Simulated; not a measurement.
# Work function of F/Mg(0001)

A slab of F/Mg(0001) between vacuum on both sides (PBE, 6 × 6 k-points in the plane). The curve is the electrostatic potential energy of an electron, averaged over planes parallel to the surface; zero is the Fermi level.

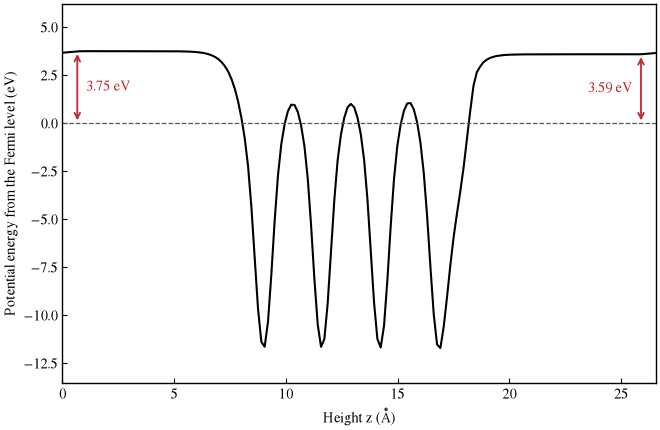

Away from the slab the potential is flat, and its height above the Fermi level is the work function: 3.59 eV on the upper face and 3.75 eV on the lower one. The difference of 0.16 eV is the step that the slab's dipole makes between its two sides. There is one F atom to 17.8 Å² of surface. F sits on the upper face alone, in fcc hollows; whether it would rather sit elsewhere isn't told here. The lower face is bare. Near the atoms the curve depends on how their cores are smoothed; only its flat parts count here. With so few layers the work function can still change by about a tenth of an eV as the slab grows.

Values given without a source come from calculations.

Cost of the run (relaxation of atoms and DOS, PBE, Mg8F, 18 atoms, k-mesh 6×6×1, cutoff 420 eV): 1.9 min of wall time on 4 threads of Arm Neoverse V1, shared host.
